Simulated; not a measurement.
Molecular dynamics of GaNH5BrO (part 1 of 4)

System: GaNH5BrO.
Method: RKS B3LYP-D4/def2-SVP.

It belongs to a series of runs on one base structure; here: dynamics from the highest image of the converged band. Figures and captions count atoms from 1; the log counts them from 0 in places.

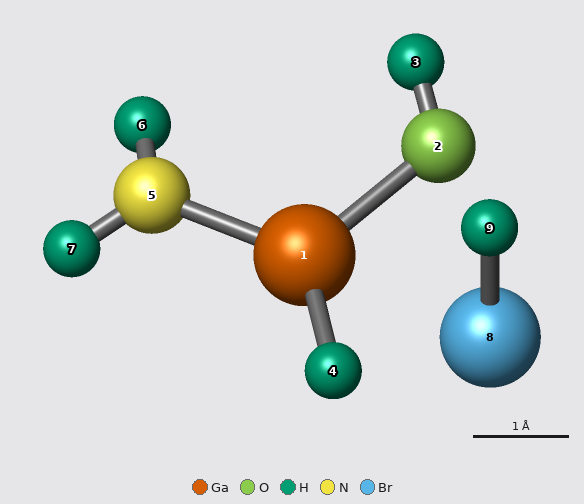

The input geometry (ball-and-stick view, seen at a tilt; atoms are numbered from 1 in the order of the input). Sticks mark near contacts. Bond lengths as drawn: Br–H 1.52 Å, Ga–H 1.54 Å, Ga–N 1.81 Å, Ga–O 1.85 Å, H–N 1.01 Å and H–O 0.97 Å.

Input:
```yaml
crystal:
  periodic: [false, false, false]
  atoms:
    - { symbol: Ga, position_ang: [-0.020133, 0.028357, -0.095994] }
    - { symbol: O, position_ang: [-0.077829, -0.065414, 1.753545] }
    - { symbol: H, position_ang: [-0.910424, -0.371537, 2.137753] }
    - { symbol: H, position_ang: [1.379761, 0.079025, -0.743215] }
    - { symbol: "N", position_ang: [-1.63068, -0.23009, -0.88812] }
    - { symbol: H, position_ang: [-2.513778, -0.136941, -0.396843] }
    - { symbol: H, position_ang: [-1.75732, -0.126165, -1.889603] }
    - { symbol: Br, position_ang: [0.166254, 2.910831, 1.476921] }
    - { symbol: H, position_ang: [0.06335, 1.463933, 1.926357] }
basis:
  gaussian: { orbitals: def2-SVP }
hamiltonian:
  xc: b3lyp
  dispersion: d4
md:
  timestep: 0.5
  n_steps: 200
  ensemble: nve
  temperature: 300.0
  initial_velocities: maxwell_boltzmann
  seed: 8138
```

Run as:
```bash
dft run input.yaml --threads 4 --pin off --max-ram 5120MiB --backend cpu --events-out ev --progress --plain --runs-dir out
```

The program's output:
```
Engine: dft, aarch64-unknown-linux-gnu
Functional definition: B3LYP
  parameter a0 = 0.2
  parameter ax = 0.72
  parameter ac = 0.81
  exchange = (1 - a0 - ax)*slater_x + ax*b88_x + a0*exact_x
  correlation = (1 - ac)*vwn_rpa_c + ac*lyp_c
1238 factors; integrals over basis functions are off by at most 6.0e-4 eV
mean field evaluation 1: about -126017.4459 eV, gradient 7.8e1 eV
mean field evaluation 2: about -125982.7012 eV, gradient 1.4e2 eV
mean field evaluation 4: about -126028.4116 eV, gradient 7.7e0 eV
mean field evaluation 8: about -126028.5282 eV, gradient 1.4e-1 eV
mean field evaluation 16: about -126028.5282 eV, gradient 2.4e-5 eV
mean field -126028.52822595 eV, -4631.4629870992 hartree, gradient 2.4e-5 eV, S^2 0.000000; 0 other end points of the search recorded, 0 dependent functions left out
the calculation of the forces begins
reference -126028.52849448 eV, -4631.4629969675 hartree; 43, 43 occupied and 74, 74 virtual orbitals, 1238 factors
md step     0: t =     0.00 fs  T =   300.0 K  F+E_penalty+E_count = -126028.82824674 eV  E_kin = 0.271446 eV  conserved = -126028.55680074 eV  (27 SCF iters)
these checks for a lower state are left out or cut short: starts, cluster_reference, orbital_swaps, neighbouring_geometries, increment
1238 factors; integrals over basis functions are off by at most 6.1e-4 eV
mean field -126028.52153971 eV, -4631.4627413842 hartree, gradient 6.2e-5 eV, S^2 0.000000; 0 other end points of the search recorded, 0 dependent functions left out
the calculation of the forces begins
reference -126028.52180879 eV, -4631.4627512728 hartree; 43, 43 occupied and 74, 74 virtual orbitals, 1238 factors
md step     1: t =     0.50 fs  T =   292.8 K  F+E_penalty+E_count = -126028.82152634 eV  E_kin = 0.264927 eV  conserved = -126028.55659980 eV  (27 SCF iters, 3 dispersion substeps)
[... from here on the SCF iterations and repeated set-up lines of each step are left out, up to the last step ...]
md step     2: t =     1.00 fs  T =   273.6 K  F+E_penalty+E_count = -126028.80373397 eV  E_kin = 0.247564 eV  conserved = -126028.55616971 eV  (27 SCF iters, 3 dispersion substeps)
md step     3: t =     1.50 fs  T =   249.5 K  F+E_penalty+E_count = -126028.78145136 eV  E_kin = 0.225751 eV  conserved = -126028.55570033 eV  (28 SCF iters, 3 dispersion substeps)
md step     4: t =     2.00 fs  T =   228.4 K  F+E_penalty+E_count = -126028.76199392 eV  E_kin = 0.206638 eV  conserved = -126028.55535568 eV  (28 SCF iters, 3 dispersion substeps)
md step     5: t =     2.50 fs  T =   216.1 K  F+E_penalty+E_count = -126028.75078332 eV  E_kin = 0.195546 eV  conserved = -126028.55523689 eV  (28 SCF iters, 3 dispersion substeps)
md step     6: t =     3.00 fs  T =   214.8 K  F+E_penalty+E_count = -126028.74969216 eV  E_kin = 0.194319 eV  conserved = -126028.55537285 eV  (28 SCF iters, 3 dispersion substeps)
md step     7: t =     3.50 fs  T =   222.0 K  F+E_penalty+E_count = -126028.75656577 eV  E_kin = 0.200845 eV  conserved = -126028.55572036 eV  (28 SCF iters, 3 dispersion substeps)
md step     8: t =     4.00 fs  T =   231.8 K  F+E_penalty+E_count = -126028.76594268 eV  E_kin = 0.209777 eV  conserved = -126028.55616569 eV  (28 SCF iters, 3 dispersion substeps)
md step     9: t =     4.50 fs  T =   236.9 K  F+E_penalty+E_count = -126028.77091043 eV  E_kin = 0.214371 eV  conserved = -126028.55653978 eV  (27 SCF iters, 3 dispersion substeps)
md step    10: t =     5.00 fs  T =   231.1 K  F+E_penalty+E_count = -126028.76580349 eV  E_kin = 0.209140 eV  conserved = -126028.55666302 eV  (27 SCF iters, 3 dispersion substeps)
md step    11: t =     5.50 fs  T =   212.8 K  F+E_penalty+E_count = -126028.74897048 eV  E_kin = 0.192540 eV  conserved = -126028.55643063 eV  (27 SCF iters, 3 dispersion substeps)
md step    12: t =     6.00 fs  T =   186.1 K  F+E_penalty+E_count = -126028.72427138 eV  E_kin = 0.168364 eV  conserved = -126028.55590775 eV  (27 SCF iters, 3 dispersion substeps)
md step    13: t =     6.50 fs  T =   159.8 K  F+E_penalty+E_count = -126028.69992670 eV  E_kin = 0.144575 eV  conserved = -126028.55535188 eV  (27 SCF iters, 3 dispersion substeps)
md step    14: t =     7.00 fs  T =   143.1 K  F+E_penalty+E_count = -126028.68452127 eV  E_kin = 0.129435 eV  conserved = -126028.55508607 eV  (27 SCF iters, 3 dispersion substeps)
md step    15: t =     7.50 fs  T =   140.2 K  F+E_penalty+E_count = -126028.68213355 eV  E_kin = 0.126857 eV  conserved = -126028.55527627 eV  (25 SCF iters, 3 dispersion substeps)
md step    16: t =     8.00 fs  T =   148.2 K  F+E_penalty+E_count = -126028.68986846 eV  E_kin = 0.134069 eV  conserved = -126028.55579951 eV  (27 SCF iters, 3 dispersion substeps)
md step    17: t =     8.50 fs  T =   158.4 K  F+E_penalty+E_count = -126028.69968175 eV  E_kin = 0.143342 eV  conserved = -126028.55633953 eV  (27 SCF iters, 3 dispersion substeps)
md step    18: t =     9.00 fs  T =   161.9 K  F+E_penalty+E_count = -126028.70312629 eV  E_kin = 0.146513 eV  conserved = -126028.55661288 eV  (27 SCF iters, 3 dispersion substeps)
md step    19: t =     9.50 fs  T =   153.8 K  F+E_penalty+E_count = -126028.69570651 eV  E_kin = 0.139181 eV  conserved = -126028.55652582 eV  (28 SCF iters, 3 dispersion substeps)
md step    20: t =    10.00 fs  T =   135.2 K  F+E_penalty+E_count = -126028.67846355 eV  E_kin = 0.122295 eV  conserved = -126028.55616893 eV  (28 SCF iters, 3 dispersion substeps)
md step    21: t =    10.50 fs  T =   111.6 K  F+E_penalty+E_count = -126028.65671854 eV  E_kin = 0.100998 eV  conserved = -126028.55572092 eV  (28 SCF iters, 3 dispersion substeps)
md step    22: t =    11.00 fs  T =    90.6 K  F+E_penalty+E_count = -126028.63735185 eV  E_kin = 0.081997 eV  conserved = -126028.55535461 eV  (25 SCF iters, 3 dispersion substeps)
md step    23: t =    11.50 fs  T =    78.3 K  F+E_penalty+E_count = -126028.62607493 eV  E_kin = 0.070891 eV  conserved = -126028.55518440 eV  (25 SCF iters, 3 dispersion substeps)
md step    24: t =    12.00 fs  T =    77.7 K  F+E_penalty+E_count = -126028.62556503 eV  E_kin = 0.070313 eV  conserved = -126028.55525227 eV  (24 SCF iters, 3 dispersion substeps)
md step    25: t =    12.50 fs  T =    87.6 K  F+E_penalty+E_count = -126028.63476775 eV  E_kin = 0.079240 eV  conserved = -126028.55552770 eV  (25 SCF iters, 3 dispersion substeps)
md step    26: t =    13.00 fs  T =   103.3 K  F+E_penalty+E_count = -126028.64938254 eV  E_kin = 0.093465 eV  conserved = -126028.55591707 eV  (28 SCF iters, 3 dispersion substeps)
md step    27: t =    13.50 fs  T =   118.4 K  F+E_penalty+E_count = -126028.66337887 eV  E_kin = 0.107097 eV  conserved = -126028.55628171 eV  (28 SCF iters, 3 dispersion substeps)
md step    28: t =    14.00 fs  T =   126.8 K  F+E_penalty+E_count = -126028.67120405 eV  E_kin = 0.114728 eV  conserved = -126028.55647651 eV  (27 SCF iters, 3 dispersion substeps)
md step    29: t =    14.50 fs  T =   125.6 K  F+E_penalty+E_count = -126028.67004442 eV  E_kin = 0.113638 eV  conserved = -126028.55640628 eV  (27 SCF iters, 3 dispersion substeps)
md step    30: t =    15.00 fs  T =   116.2 K  F+E_penalty+E_count = -126028.66124300 eV  E_kin = 0.105160 eV  conserved = -126028.55608294 eV  (27 SCF iters, 3 dispersion substeps)
md step    31: t =    15.50 fs  T =   104.3 K  F+E_penalty+E_count = -126028.65001601 eV  E_kin = 0.094368 eV  conserved = -126028.55564828 eV  (27 SCF iters, 3 dispersion substeps)
md step    32: t =    16.00 fs  T =    97.1 K  F+E_penalty+E_count = -126028.64318326 eV  E_kin = 0.087856 eV  conserved = -126028.55532756 eV  (28 SCF iters, 3 dispersion substeps)
md step    33: t =    16.50 fs  T =    99.9 K  F+E_penalty+E_count = -126028.64569804 eV  E_kin = 0.090389 eV  conserved = -126028.55530857 eV  (28 SCF iters, 3 dispersion substeps)
md step    34: t =    17.00 fs  T =   113.0 K  F+E_penalty+E_count = -126028.65783143 eV  E_kin = 0.102221 eV  conserved = -126028.55561022 eV  (28 SCF iters, 3 dispersion substeps)
md step    35: t =    17.50 fs  T =   131.4 K  F+E_penalty+E_count = -126028.67492762 eV  E_kin = 0.118872 eV  conserved = -126028.55605574 eV  (28 SCF iters, 3 dispersion substeps)
md step    36: t =    18.00 fs  T =   147.7 K  F+E_penalty+E_count = -126028.69007491 eV  E_kin = 0.133681 eV  conserved = -126028.55639376 eV  (28 SCF iters, 3 dispersion substeps)
md step    37: t =    18.50 fs  T =   156.3 K  F+E_penalty+E_count = -126028.69790934 eV  E_kin = 0.141445 eV  conserved = -126028.55646427 eV  (28 SCF iters, 3 dispersion substeps)
md step    38: t =    19.00 fs  T =   155.7 K  F+E_penalty+E_count = -126028.69711301 eV  E_kin = 0.140842 eV  conserved = -126028.55627134 eV  (28 SCF iters, 3 dispersion substeps)
md step    39: t =    19.50 fs  T =   148.7 K  F+E_penalty+E_count = -126028.69045900 eV  E_kin = 0.134519 eV  conserved = -126028.55593974 eV  (28 SCF iters, 3 dispersion substeps)
md step    40: t =    20.00 fs  T =   140.7 K  F+E_penalty+E_count = -126028.68296610 eV  E_kin = 0.127341 eV  conserved = -126028.55562539 eV  (28 SCF iters, 3 dispersion substeps)
md step    41: t =    20.50 fs  T =   137.1 K  F+E_penalty+E_count = -126028.67949299 eV  E_kin = 0.124048 eV  conserved = -126028.55544545 eV  (28 SCF iters, 3 dispersion substeps)
md step    42: t =    21.00 fs  T =   140.8 K  F+E_penalty+E_count = -126028.68287594 eV  E_kin = 0.127429 eV  conserved = -126028.55544736 eV  (28 SCF iters, 3 dispersion substeps)
md step    43: t =    21.50 fs  T =   152.0 K  F+E_penalty+E_count = -126028.69313299 eV  E_kin = 0.137522 eV  conserved = -126028.55561119 eV  (28 SCF iters, 3 dispersion substeps)
md step    44: t =    22.00 fs  T =   167.9 K  F+E_penalty+E_count = -126028.70774984 eV  E_kin = 0.151882 eV  conserved = -126028.55586810 eV  (28 SCF iters, 3 dispersion substeps)
md step    45: t =    22.50 fs  T =   184.1 K  F+E_penalty+E_count = -126028.72274755 eV  E_kin = 0.166616 eV  conserved = -126028.55613141 eV  (28 SCF iters, 3 dispersion substeps)
md step    46: t =    23.00 fs  T =   196.4 K  F+E_penalty+E_count = -126028.73405125 eV  E_kin = 0.177726 eV  conserved = -126028.55632555 eV  (28 SCF iters, 3 dispersion substeps)
md step    47: t =    23.50 fs  T =   201.5 K  F+E_penalty+E_count = -126028.73870742 eV  E_kin = 0.182310 eV  conserved = -126028.55639779 eV  (28 SCF iters, 3 dispersion substeps)
md step    48: t =    24.00 fs  T =   198.3 K  F+E_penalty+E_count = -126028.73574024 eV  E_kin = 0.179425 eV  conserved = -126028.55631492 eV  (28 SCF iters, 3 dispersion substeps)
md step    49: t =    24.50 fs  T =   188.5 K  F+E_penalty+E_count = -126028.72664415 eV  E_kin = 0.170569 eV  conserved = -126028.55607476 eV  (28 SCF iters, 3 dispersion substeps)
md step    50: t =    25.00 fs  T =   176.3 K  F+E_penalty+E_count = -126028.71530884 eV  E_kin = 0.159561 eV  conserved = -126028.55574742 eV  (28 SCF iters, 3 dispersion substeps)
md step    51: t =    25.50 fs  T =   167.2 K  F+E_penalty+E_count = -126028.70682126 eV  E_kin = 0.151330 eV  conserved = -126028.55549141 eV  (28 SCF iters, 3 dispersion substeps)
md step    52: t =    26.00 fs  T =   165.3 K  F+E_penalty+E_count = -126028.70504815 eV  E_kin = 0.149582 eV  conserved = -126028.55546578 eV  (28 SCF iters, 3 dispersion substeps)
md step    53: t =    26.50 fs  T =   170.9 K  F+E_penalty+E_count = -126028.71031846 eV  E_kin = 0.154626 eV  conserved = -126028.55569224 eV  (28 SCF iters, 3 dispersion substeps)
md step    54: t =    27.00 fs  T =   180.3 K  F+E_penalty+E_count = -126028.71914127 eV  E_kin = 0.163118 eV  conserved = -126028.55602299 eV  (28 SCF iters, 3 dispersion substeps)
md step    55: t =    27.50 fs  T =   188.0 K  F+E_penalty+E_count = -126028.72639482 eV  E_kin = 0.170136 eV  conserved = -126028.55625923 eV  (28 SCF iters, 3 dispersion substeps)
md step    56: t =    28.00 fs  T =   190.1 K  F+E_penalty+E_count = -126028.72830294 eV  E_kin = 0.172010 eV  conserved = -126028.55629301 eV  (28 SCF iters, 3 dispersion substeps)
md step    57: t =    28.50 fs  T =   185.7 K  F+E_penalty+E_count = -126028.72413247 eV  E_kin = 0.167984 eV  conserved = -126028.55614822 eV  (28 SCF iters, 3 dispersion substeps)
md step    58: t =    29.00 fs  T =   176.8 K  F+E_penalty+E_count = -126028.71593138 eV  E_kin = 0.160005 eV  conserved = -126028.55592621 eV  (28 SCF iters, 3 dispersion substeps)
md step    59: t =    29.50 fs  T =   167.2 K  F+E_penalty+E_count = -126028.70704390 eV  E_kin = 0.151315 eV  conserved = -126028.55572906 eV  (28 SCF iters, 3 dispersion substeps)
md step    60: t =    30.00 fs  T =   160.2 K  F+E_penalty+E_count = -126028.70053603 eV  E_kin = 0.144921 eV  conserved = -126028.55561494 eV  (28 SCF iters, 3 dispersion substeps)
md step    61: t =    30.50 fs  T =   157.7 K  F+E_penalty+E_count = -126028.69824880 eV  E_kin = 0.142655 eV  conserved = -126028.55559359 eV  (28 SCF iters, 3 dispersion substeps)
md step    62: t =    31.00 fs  T =   160.2 K  F+E_penalty+E_count = -126028.70057957 eV  E_kin = 0.144929 eV  conserved = -126028.55565056 eV  (28 SCF iters, 3 dispersion substeps)
md step    63: t =    31.50 fs  T =   166.7 K  F+E_penalty+E_count = -126028.70665094 eV  E_kin = 0.150875 eV  conserved = -126028.55577640 eV  (28 SCF iters, 3 dispersion substeps)
md step    64: t =    32.00 fs  T =   175.2 K  F+E_penalty+E_count = -126028.71446236 eV  E_kin = 0.158493 eV  conserved = -126028.55596915 eV  (28 SCF iters, 3 dispersion substeps)
md step    65: t =    32.50 fs  T =   182.1 K  F+E_penalty+E_count = -126028.72099866 eV  E_kin = 0.164799 eV  conserved = -126028.55619926 eV  (28 SCF iters, 3 dispersion substeps)
md step    66: t =    33.00 fs  T =   183.9 K  F+E_penalty+E_count = -126028.72279091 eV  E_kin = 0.166419 eV  conserved = -126028.55637158 eV  (28 SCF iters, 3 dispersion substeps)
md step    67: t =    33.50 fs  T =   178.0 K  F+E_penalty+E_count = -126028.71740728 eV  E_kin = 0.161054 eV  conserved = -126028.55635356 eV  (28 SCF iters, 3 dispersion substeps)
md step    68: t =    34.00 fs  T =   165.0 K  F+E_penalty+E_count = -126028.70538008 eV  E_kin = 0.149293 eV  conserved = -126028.55608700 eV  (27 SCF iters, 3 dispersion substeps)
md step    69: t =    34.50 fs  T =   149.5 K  F+E_penalty+E_count = -126028.69094305 eV  E_kin = 0.135257 eV  conserved = -126028.55568651 eV  (27 SCF iters, 3 dispersion substeps)
md step    70: t =    35.00 fs  T =   138.0 K  F+E_penalty+E_count = -126028.68023273 eV  E_kin = 0.124839 eV  conserved = -126028.55539399 eV  (27 SCF iters, 3 dispersion substeps)
md step    71: t =    35.50 fs  T =   135.2 K  F+E_penalty+E_count = -126028.67768643 eV  E_kin = 0.122292 eV  conserved = -126028.55539482 eV  (27 SCF iters, 3 dispersion substeps)
md step    72: t =    36.00 fs  T =   141.1 K  F+E_penalty+E_count = -126028.68330023 eV  E_kin = 0.127630 eV  conserved = -126028.55567016 eV  (27 SCF iters, 3 dispersion substeps)
md step    73: t =    36.50 fs  T =   151.2 K  F+E_penalty+E_count = -126028.69286653 eV  E_kin = 0.136834 eV  conserved = -126028.55603290 eV  (27 SCF iters, 3 dispersion substeps)
md step    74: t =    37.00 fs  T =   159.6 K  F+E_penalty+E_count = -126028.70072190 eV  E_kin = 0.144435 eV  conserved = -126028.55628711 eV  (27 SCF iters, 3 dispersion substeps)
md step    75: t =    37.50 fs  T =   161.8 K  F+E_penalty+E_count = -126028.70273247 eV  E_kin = 0.146387 eV  conserved = -126028.55634545 eV  (28 SCF iters, 3 dispersion substeps)
md step    76: t =    38.00 fs  T =   156.4 K  F+E_penalty+E_count = -126028.69774323 eV  E_kin = 0.141511 eV  conserved = -126028.55623253 eV  (28 SCF iters, 3 dispersion substeps)
md step    77: t =    38.50 fs  T =   145.1 K  F+E_penalty+E_count = -126028.68732909 eV  E_kin = 0.131306 eV  conserved = -126028.55602344 eV  (28 SCF iters, 3 dispersion substeps)
md step    78: t =    39.00 fs  T =   131.4 K  F+E_penalty+E_count = -126028.67469472 eV  E_kin = 0.118905 eV  conserved = -126028.55578970 eV  (28 SCF iters, 3 dispersion substeps)
md step    79: t =    39.50 fs  T =   119.3 K  F+E_penalty+E_count = -126028.66353603 eV  E_kin = 0.107953 eV  conserved = -126028.55558339 eV  (28 SCF iters, 3 dispersion substeps)
md step    80: t =    40.00 fs  T =   112.4 K  F+E_penalty+E_count = -126028.65713155 eV  E_kin = 0.101676 eV  conserved = -126028.55545553 eV  (28 SCF iters, 3 dispersion substeps)
md step    81: t =    40.50 fs  T =   112.7 K  F+E_penalty+E_count = -126028.65748226 eV  E_kin = 0.102018 eV  conserved = -126028.55546408 eV  (28 SCF iters, 3 dispersion substeps)
md step    82: t =    41.00 fs  T =   120.2 K  F+E_penalty+E_count = -126028.66439736 eV  E_kin = 0.108746 eV  conserved = -126028.55565172 eV  (28 SCF iters, 3 dispersion substeps)
md step    83: t =    41.50 fs  T =   131.4 K  F+E_penalty+E_count = -126028.67491028 eV  E_kin = 0.118922 eV  conserved = -126028.55598876 eV  (27 SCF iters, 3 dispersion substeps)
md step    84: t =    42.00 fs  T =   140.9 K  F+E_penalty+E_count = -126028.68383897 eV  E_kin = 0.127501 eV  conserved = -126028.55633815 eV  (27 SCF iters, 3 dispersion substeps)
md step    85: t =    42.50 fs  T =   143.0 K  F+E_penalty+E_count = -126028.68593411 eV  E_kin = 0.129431 eV  conserved = -126028.55650285 eV  (27 SCF iters, 3 dispersion substeps)
md step    86: t =    43.00 fs  T =   135.4 K  F+E_penalty+E_count = -126028.67884849 eV  E_kin = 0.122498 eV  conserved = -126028.55635047 eV  (27 SCF iters, 3 dispersion substeps)
md step    87: t =    43.50 fs  T =   120.6 K  F+E_penalty+E_count = -126028.66504927 eV  E_kin = 0.109116 eV  conserved = -126028.55593289 eV  (27 SCF iters, 3 dispersion substeps)
md step    88: t =    44.00 fs  T =   105.5 K  F+E_penalty+E_count = -126028.65095916 eV  E_kin = 0.095473 eV  conserved = -126028.55548568 eV  (27 SCF iters, 3 dispersion substeps)
md step    89: t =    44.50 fs  T =    97.4 K  F+E_penalty+E_count = -126028.64339958 eV  E_kin = 0.088123 eV  conserved = -126028.55527620 eV  (27 SCF iters, 3 dispersion substeps)
md step    90: t =    45.00 fs  T =    99.7 K  F+E_penalty+E_count = -126028.64559294 eV  E_kin = 0.090179 eV  conserved = -126028.55541354 eV  (27 SCF iters, 3 dispersion substeps)
md step    91: t =    45.50 fs  T =   110.2 K  F+E_penalty+E_count = -126028.65549683 eV  E_kin = 0.099710 eV  conserved = -126028.55578707 eV  (27 SCF iters, 3 dispersion substeps)
md step    92: t =    46.00 fs  T =   122.9 K  F+E_penalty+E_count = -126028.66737640 eV  E_kin = 0.111197 eV  conserved = -126028.55617893 eV  (27 SCF iters, 3 dispersion substeps)
md step    93: t =    46.50 fs  T =   131.1 K  F+E_penalty+E_count = -126028.67507606 eV  E_kin = 0.118663 eV  conserved = -126028.55641331 eV  (27 SCF iters, 3 dispersion substeps)
md step    94: t =    47.00 fs  T =   130.8 K  F+E_penalty+E_count = -126028.67477692 eV  E_kin = 0.118351 eV  conserved = -126028.55642592 eV  (27 SCF iters, 3 dispersion substeps)
md step    95: t =    47.50 fs  T =   121.4 K  F+E_penalty+E_count = -126028.66611852 eV  E_kin = 0.109875 eV  conserved = -126028.55624340 eV  (28 SCF iters, 3 dispersion substeps)
md step    96: t =    48.00 fs  T =   106.0 K  F+E_penalty+E_count = -126028.65188162 eV  E_kin = 0.095945 eV  conserved = -126028.55593671 eV  (28 SCF iters, 3 dispersion substeps)
md step    97: t =    48.50 fs  T =    89.8 K  F+E_penalty+E_count = -126028.63688892 eV  E_kin = 0.081293 eV  conserved = -126028.55559556 eV  (28 SCF iters, 3 dispersion substeps)
md step    98: t =    49.00 fs  T =    78.7 K  F+E_penalty+E_count = -126028.62652995 eV  E_kin = 0.071204 eV  conserved = -126028.55532636 eV  (25 SCF iters, 3 dispersion substeps)
```

Run time: the B3LYP-D4/def2-SVP dynamics run behind this (9 atoms in its input) took 7 min of wall time on 4 threads of Arm Neoverse V2, with a peak memory of 0.31 GiB. The host was shared, so the time is rough. The program was a development build.
